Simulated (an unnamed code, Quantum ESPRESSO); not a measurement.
# F-SiSi-F chair, 1 layer in a field-effect set-up, part 2 of 6

How rigid are the bands of F-SiSi-F chair, 1 layer under field-effect doping?

Quantum ESPRESSO 7.5; plane-wave DFT, PBE, GBRV ultrasoft pseudopotentials; geometry by the unnamed code with PAW datasets.

So far: The structure; Relaxation with the unnamed code.

### Step 3. Self-consistent run: neutral sheet, no gate

The neutral sheet is the reference for densities and bands.

Level of this step: plane-wave DFT, PBE, GBRV ultrasoft pseudopotentials (Quantum ESPRESSO 7.5).

Contents of g0.in:

```
&control
  prefix = 'g0'
  outdir = './out'
  pseudo_dir = './pseudo'
  calculation = 'scf'
  tprnfor = .true.
  tefield = .true.
  dipfield = .true.
/
&system
  ibrav = 0
  nat = 4
  ntyp = 2
  ecutwfc = 40
  ecutrho = 200
  occupations = 'smearing'
  smearing = 'fd'
  degauss = 0.004
  edir = 3
  emaxpos = 0.210222
  eopreg = 0.01
  eamp = 0.0
  nbnd = 17
/
&electrons
  conv_thr = 1e-07
  mixing_beta = 0.4
  electron_maxstep = 120
  mixing_mode = 'local-TF'
/
ATOMIC_SPECIES
  F   18.9984  f_pbe_v1.4.uspp.F.UPF
  Si  28.0850  si_pbe_v1.uspp.F.UPF
CELL_PARAMETERS angstrom
  3.96635356955569 0.00000000000000 0.00000000000000
  -1.98317678477785 3.43496295162632 -0.00000000000000
  0.00000000000000 -0.00000000000000 26.10000000000000
ATOMIC_POSITIONS crystal
  F   0.666666666667 0.333333333333 0.424219037566
  Si  0.666666666667 0.333333333333 0.486577139182
  Si  0.333333333333 0.666666666667 0.513422877535
  F   0.333333333333 0.666666666667 0.575780945716
K_POINTS automatic
  12 12 1 0 0 0
```

On the command line:

```sh
OMP_NUM_THREADS=1 mpirun -n 4 pw.x -nk 4 -in g0.in > g0.out
```

Log:

```text
Program PWSCF v.7.5 starts
[citation notice left out]

     Parallel version (MPI & OpenMP), running on       4 processor cores
     Number of MPI processes:                 4
     Threads/MPI process:                     1

     MPI processes distributed on     1 nodes
[...]
Current dimensions of program PWSCF are:
     Max number of different atomic species (ntypx) = 10
     Max number of k-points (npk) =  40000
     Max angular momentum in pseudopotentials (lmaxx) =  4
     Presently no symmetry can be used with electric field

     K-points division:     npool     =       4
     Subspace diagonalization in iterative solution of the eigenvalue problem:
     a serial algorithm will be used

     G-vector sticks info
     --------------------
     sticks:   dense  smooth     PW     G-vecs:    dense   smooth      PW
     Sum         769     613    199               114499    81739   15047

     Using Slab Decomposition

     bravais-lattice index     =            0
     lattice parameter (alat)  =       7.4953  a.u.
     unit-cell volume          =    2399.6649 (a.u.)^3
     number of atoms/cell      =            4
     number of atomic types    =            2
     number of electrons       =        22.00
     number of Kohn-Sham states=           17
     kinetic-energy cutoff     =      40.0000  Ry
     charge density cutoff     =     200.0000  Ry
     scf convergence threshold =      1.0E-07
     mixing beta               =       0.4000
     number of iterations used =            8  local-TF  mixing
     Exchange-correlation= SLA  PW   PBE  PBE
                           (   1   4   3   4   0   0   0)

     celldm(1)=   7.495322  celldm(2)=   0.000000  celldm(3)=   0.000000
     celldm(4)=   0.000000  celldm(5)=   0.000000  celldm(6)=   0.000000

     crystal axes: (cart. coord. in units of alat)
               a(1) = (   1.000000   0.000000   0.000000 )
               a(2) = (  -0.500000   0.866025  -0.000000 )
               a(3) = (   0.000000  -0.000000   6.580351 )

     reciprocal axes: (cart. coord. in units 2 pi/alat)
               b(1) = (  1.000000  0.577350  0.000000 )
               b(2) = ( -0.000000  1.154701  0.000000 )
               b(3) = ( -0.000000  0.000000  0.151968 )

     PseudoPot. # 1 for F  read from file:
     ./pseudo/f_pbe_v1.4.uspp.F.UPF
     Pseudo is Ultrasoft, Zval =  7.0
     Generated by new atomic code, or converted to UPF format
     Using radial grid of  799 points,  4 beta functions with:
                l(1) =   0
                l(2) =   0
                l(3) =   1
                l(4) =   1
     Q(r) pseudized with  8 coefficients,  rinner =    0.950   0.950   0.950

     PseudoPot. # 2 for Si read from file:
     ./pseudo/si_pbe_v1.uspp.F.UPF
     Pseudo is Ultrasoft + core correction, Zval =  4.0
     Generated by new atomic code, or converted to UPF format
     Using radial grid of  899 points,  6 beta functions with:
                l(1) =   0
                l(2) =   0
                l(3) =   1
                l(4) =   1
                l(5) =   2
                l(6) =   2
     Q(r) pseudized with  8 coefficients,  rinner =    0.900   0.900   0.900
                                                       0.900   0.900

     atomic species   valence    mass     pseudopotential
     F                 7.00    18.99840     F ( 1.00)
     Si                4.00    28.08500     Si( 1.00)

     No symmetry found

   Cartesian axes

     site n.     atom                  positions (alat units)
         1        F      tau(   1) = (   0.5000000   0.2886751   2.7915103  )
         2        Si     tau(   2) = (   0.5000000   0.2886751   3.2018485  )
         3        Si     tau(   3) = (  -0.0000000   0.5773503   3.3785029  )
         4        F      tau(   4) = (  -0.0000000   0.5773503   3.7888409  )

     number of k points=    74  Fermi-Dirac smearing, width (Ry)=  0.0040
                       cart. coord. in units 2pi/alat
        k(    1) = (   0.0000000   0.0000000   0.0000000), wk =   0.0138889
        k(    2) = (   0.0000000   0.0962250   0.0000000), wk =   0.0277778
        k(    3) = (   0.0000000   0.1924501   0.0000000), wk =   0.0277778
        k(    4) = (   0.0000000   0.2886751   0.0000000), wk =   0.0277778
        k(    5) = (   0.0000000   0.3849002   0.0000000), wk =   0.0277778
        k(    6) = (   0.0000000   0.4811252   0.0000000), wk =   0.0277778
        k(    7) = (   0.0000000  -0.5773503   0.0000000), wk =   0.0138889
        k(    8) = (   0.0833333   0.0481125   0.0000000), wk =   0.0277778
        k(    9) = (   0.0833333   0.1443376   0.0000000), wk =   0.0277778
        k(   10) = (   0.0833333   0.2405626   0.0000000), wk =   0.0277778
[...]
k(   74) = (  -0.5000000  -0.8660254   0.0000000), wk =   0.0138889

     Dense  grid:   114499 G-vectors     FFT dimensions: (  36,  36, 225)

     Smooth grid:    81739 G-vectors     FFT dimensions: (  32,  32, 200)

     Initial potential from superposition of free atoms

     starting charge      21.9987, renormalised to      22.0000

     negative rho (up, down):  1.127E-03 0.000E+00

     Adding external electric field

     Computed dipole along edir(3) :
        Dipole                0.0000 Ry au,          0.0000 Debye
        Dipole field          0.0000 Ry au,

        Potential amp.       -0.0000 Ry
        Total length         48.8286 bohr

     Starting wfcs are   16 randomized atomic wfcs +    1 random wfcs

     Self-consistent Calculation

     iteration #  1     ecut=    40.00 Ry     beta= 0.40
     Davidson diagonalization with overlap
     ethr =  1.00E-02,  avg # of iterations =  6.6

     negative rho (up, down):  2.011E-04 0.000E+00

     Adding external electric field

     Computed dipole along edir(3) :
        Dipole               -0.0453 Ry au,         -0.1150 Debye
        Dipole field         -0.0002 Ry au,

        Potential amp.        0.0231 Ry
        Total length         48.8286 bohr

     total energy              =    -116.61430338 Ry
     estimated scf accuracy    <       0.35192121 Ry

     iteration #  2     ecut=    40.00 Ry     beta= 0.40
[...]
negative rho (up, down):  4.217E-05 0.000E+00

[...]
Dipole               -0.0906 Ry au,         -0.2302 Debye
[...]
total energy              =    -116.59332187 Ry
     estimated scf accuracy    <       0.11262953 Ry

     iteration #  3     ecut=    40.00 Ry     beta= 0.40
[...]
negative rho (up, down):  8.023E-05 0.000E+00

[...]
Dipole               -0.0895 Ry au,         -0.2274 Debye
[...]
total energy              =    -116.60604344 Ry
     estimated scf accuracy    <       0.01223903 Ry

     iteration #  4     ecut=    40.00 Ry     beta= 0.40
[...]
negative rho (up, down):  1.470E-04 0.000E+00

[...]
Dipole               -0.0875 Ry au,         -0.2223 Debye
[...]
total energy              =    -116.60646249 Ry
     estimated scf accuracy    <       0.00125624 Ry

     iteration #  5     ecut=    40.00 Ry     beta= 0.40
[...]
negative rho (up, down):  5.316E-04 0.000E+00

[...]
Dipole               -0.0672 Ry au,         -0.1708 Debye
[...]
total energy              =    -116.60662864 Ry
     estimated scf accuracy    <       0.00024886 Ry

     iteration #  6     ecut=    40.00 Ry     beta= 0.40
[...]
negative rho (up, down):  5.753E-04 0.000E+00

[...]
Dipole               -0.0546 Ry au,         -0.1389 Debye
[...]
total energy              =    -116.60664621 Ry
     estimated scf accuracy    <       0.00006650 Ry

     iteration #  7     ecut=    40.00 Ry     beta= 0.40
[...]
negative rho (up, down):  6.774E-04 0.000E+00

[...]
Dipole               -0.0290 Ry au,         -0.0736 Debye
[...]
total energy              =    -116.60665101 Ry
     estimated scf accuracy    <       0.00004707 Ry

     iteration #  8     ecut=    40.00 Ry     beta= 0.40
[...]
negative rho (up, down):  8.351E-04 0.000E+00

[...]
Dipole               -0.0109 Ry au,         -0.0278 Debye
[...]
total energy              =    -116.60665228 Ry
     estimated scf accuracy    <       0.00001497 Ry

     iteration #  9     ecut=    40.00 Ry     beta= 0.40
[...]
negative rho (up, down):  8.780E-04 0.000E+00

[...]
Dipole               -0.0084 Ry au,         -0.0213 Debye
[...]
total energy              =    -116.60665090 Ry
     estimated scf accuracy    <       0.00001313 Ry

     iteration # 10     ecut=    40.00 Ry     beta= 0.40
[...]
negative rho (up, down):  1.149E-03 0.000E+00

[...]
Dipole               -0.0034 Ry au,         -0.0086 Debye
[...]
total energy              =    -116.60664723 Ry
     estimated scf accuracy    <       0.00000585 Ry

     iteration # 11     ecut=    40.00 Ry     beta= 0.40
[...]
negative rho (up, down):  1.216E-03 0.000E+00

[...]
Dipole               -0.0009 Ry au,         -0.0023 Debye
[...]
total energy              =    -116.60664775 Ry
     estimated scf accuracy    <       0.00000316 Ry

     iteration # 12     ecut=    40.00 Ry     beta= 0.40
[...]
negative rho (up, down):  1.301E-03 0.000E+00

[...]
Dipole               -0.0001 Ry au,         -0.0002 Debye
[...]
total energy              =    -116.60664830 Ry
     estimated scf accuracy    <       0.00000051 Ry

     iteration # 13     ecut=    40.00 Ry     beta= 0.40
[...]
negative rho (up, down):  1.305E-03 0.000E+00

[...]
Dipole               -0.0003 Ry au,         -0.0008 Debye
[...]
End of self-consistent calculation

          k = 0.0000 0.0000 0.0000 ( 10257 PWs)   bands (ev):

   -28.9527 -28.9284 -14.7270 -11.6999 -10.2395  -9.6643  -9.6643  -9.5145
    -9.5145  -4.5310  -4.5310  -3.8449  -0.8720  -0.8187  -0.8187   0.9909
     1.5898

          k = 0.0000 0.0962 0.0000 ( 10297 PWs)   bands (ev):

   -28.9512 -28.9276 -14.6662 -11.7059 -10.2572  -9.7115  -9.6790  -9.5167
    -9.5014  -5.1114  -4.6511  -3.5588  -0.9833  -0.5418  -0.4126   1.0935
     1.6735

          k = 0.0000 0.1925 0.0000 ( 10307 PWs)   bands (ev):

   -28.9468 -28.9255 -14.4871 -11.7300 -10.3064  -9.8398  -9.7174  -9.5239
    -9.4665  -6.0612  -4.9227  -3.2038  -1.3111   0.1939   0.6267   1.3873
     1.9253

          k = 0.0000 0.2887 0.0000 ( 10305 PWs)   bands (ev):

   -28.9408 -28.9229 -14.2001 -11.7921 -10.3784 -10.0209  -9.7679  -9.5357
    -9.4108  -6.9796  -5.2112  -2.8844  -1.5635   1.2309   1.7863   1.9058
     2.3444

          k = 0.0000 0.3849 0.0000 ( 10281 PWs)   bands (ev):

   -28.9343 -28.9206 -13.8295 -11.9265 -10.4680 -10.2028  -9.8169  -9.5490
    -9.3327  -7.7275  -5.4427  -2.7451  -1.4737   1.5180   2.4209   2.4724
     2.8937

          k = 0.0000 0.4811 0.0000 ( 10241 PWs)   bands (ev):

   -28.9290 -28.9194 -13.4364 -12.1483 -10.5614 -10.3179  -9.8521  -9.5592
    -9.2386  -8.2316  -5.5878  -2.7861  -1.0248   0.6755   3.2336   3.3939
     3.6407

[...]
the Fermi energy is    -4.1620 ev

!    total energy              =    -116.60664830 Ry
     estimated scf accuracy    <       0.00000008 Ry
     smearing contrib. (-TS)   =      -0.00000258 Ry
     internal energy E=F+TS    =    -116.60664572 Ry

     The total energy is F=E-TS. E is the sum of the following terms:
     one-electron contribution =    -702.54777369 Ry
     hartree contribution      =     356.00894388 Ry
     xc contribution           =     -27.33025386 Ry
     ewald contribution        =     257.26243795 Ry
     electric field correction =       0.00000000 Ry

     convergence has been achieved in  13 iterations

     negative rho (up, down):  1.305E-03 0.000E+00

     Forces acting on atoms (cartesian axes, Ry/au):

     atom    1 type  1   force =    -0.00000011    0.00000019   -0.00488440
     atom    2 type  2   force =     0.00000013    0.00000003    0.00530187
     atom    3 type  2   force =     0.00000013   -0.00000002   -0.00531215
     atom    4 type  1   force =    -0.00000015   -0.00000019    0.00489467

     Total force =     0.010205     Total SCF correction =     0.000488

[...]
=------------------------------------------------------------------------------=
   JOB DONE.
=------------------------------------------------------------------------------=
[key lines of the parts left out:]
Dipole field         -0.0000 Ry au,
```

Hardware: 4 MPI ranks of Arm Neoverse V1, shared host.

Numbers from this step:

| Property | Result |
| --- | --- |
| free energy | -1586.5143 eV |
| Fermi energy | -4.162 eV |
| dipole along the normal | -1.67e-4 e·Å |
| valence top, on the run's zero | -4.531 eV |
| conduction bottom, on the run's zero | -3.845 eV |
| gap by band count | 0.6861 eV |

The run needed 13 iterations to bring the estimated error under 1e-07 Ry.

### Step 4. Valence density

plot_num = 0 writes the valence density.

Contents of g0.rho.in:

```
&inputpp
  prefix = 'g0'
  outdir = './out'
  filplot = 'g0.rho.dat'
  plot_num = 0
/
```

On the command line:

```sh
OMP_NUM_THREADS=1 mpirun -n 4 pp.x -in g0.rho.in > g0.rho.out
```

Log:

```text
[banner, memory and clock lines left out]
Program POST-PROC v.7.5 starts

          URL

     ./out/g0.save/

     IMPORTANT: XC functional enforced from input :
     Exchange-correlation= PBE
                           (   1   4   3   4   0   0   0)
     Any further DFT definition will be discarded
     Please, verify this is what you really want

     negative rho (up, down):  1.305E-03 0.000E+00

     Adding external electric field

     Computed dipole along edir(3) :
        Dipole               -0.0003 Ry au,         -0.0008 Debye
        Dipole field         -0.0000 Ry au,

        Potential amp.        0.0002 Ry
        Total length         48.8286 bohr

     Calling punch_plot, plot_num =   0
     Writing data to file  g0.rho.dat
     Message from routine chdens:
     namelist plot not found or invalid, exiting
```

Read from the output:

```
electrons by integration : 22.00 e
```

The valence density, planar mean oscillates, so the rows of the table below give means over windows of 2 Å about each position, cut where the curve ends. Its maxima inside the range that stand out by 2 % of the span (Å: e/Å³): 11.0: 0.659, 13.1: 0.299, 15.1: 0.659. Its minima: 12.1: 0.134, 14.0: 0.134.

Mean over planes. Table of valence density, planar mean by z; means over each step:

| z (Å) | valence density, planar mean (e/Å³) |
| --- | --- |
| 8 | 2.9e-5 |
| 10 | 0.113 |
| 12 | 0.284 |
| 14 | 0.266 |
| 16 | 0.145 |
| 18 | 4.4e-5 |

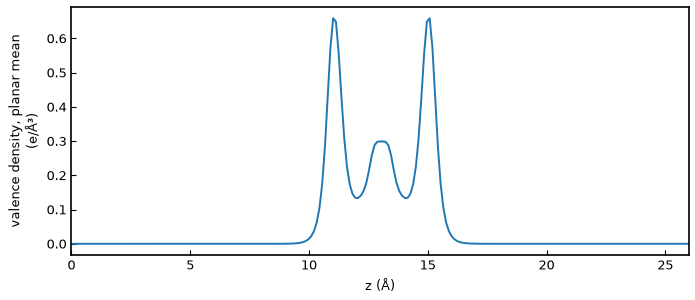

Valence density, planar mean, plotted against z.

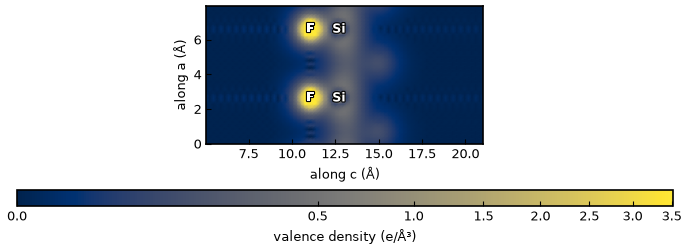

Valence density in the ca plane at fractional y = 0.333, with atoms of F and Si within 0.2 Å of it. It is the smooth field of the valence electrons, not physical close to the nuclei. The colour scale is stretched toward low values. The far vacuum is left out of the map.

### Step 5. Electrostatic potential

The neutral sheet's potential is written as the reference.

Contents of g0.pot.in:

```
&inputpp
  prefix = 'g0'
  outdir = './out'
  filplot = 'g0.pot.dat'
  plot_num = 11
/
```

On the command line:

```sh
OMP_NUM_THREADS=1 mpirun -n 4 pp.x -in g0.pot.in > g0.pot.out
```

(Continued in part 3 of 6.)

[Logs are printed without paths, hosts, clocks, repeated set-up lines and the standing remarks that a program may print on its own settings, such as how far it seeks lower states.]

[Hosts, paths, dates, database ids (printed as entryN), source tags and the programs' standing remarks are cut or masked in the printed files.]

[Maps of the electrostatic potential energy from the unnamed code leave out the sawtooth potential of an applied field or a dipole correction, so their vacuum need not be flat; planar profiles and work functions include it.]
